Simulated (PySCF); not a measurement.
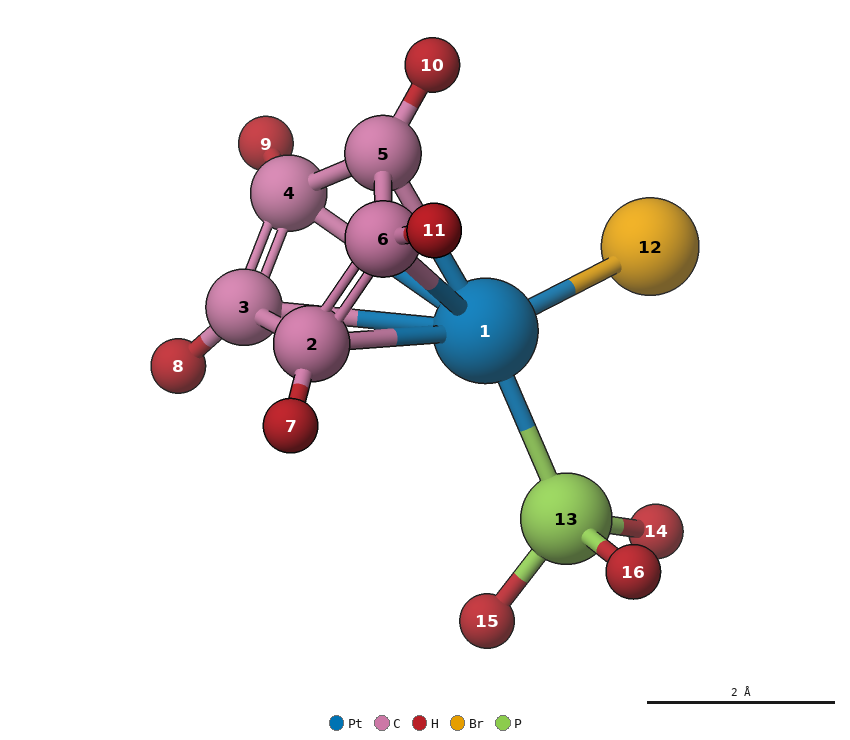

Numbered structure. Charge 0, singlet. Computed geometry: PBE0-D3(BJ)/def2-SVP optimisation. No frequency run is at hand to confirm it as a minimum.

> What is the geometry at P13?

P13 has 4 neighbours (Pt1 at 2.22, H14 at 1.42, H15 at 1.42, H16 at 1.42 Å); the arrangement is tetrahedral.

> What is the dihedral angle C3–C4–C5–Pt1?

59° in size, that is gauche.

Run time: the PBE0-D3(BJ)/def2-SVP geometry optimisation behind this (16 atoms in its input) took 6.2 min of wall time on one thread of Arm Neoverse V2, with a peak memory of 0.92 GiB. The host was shared with other jobs.
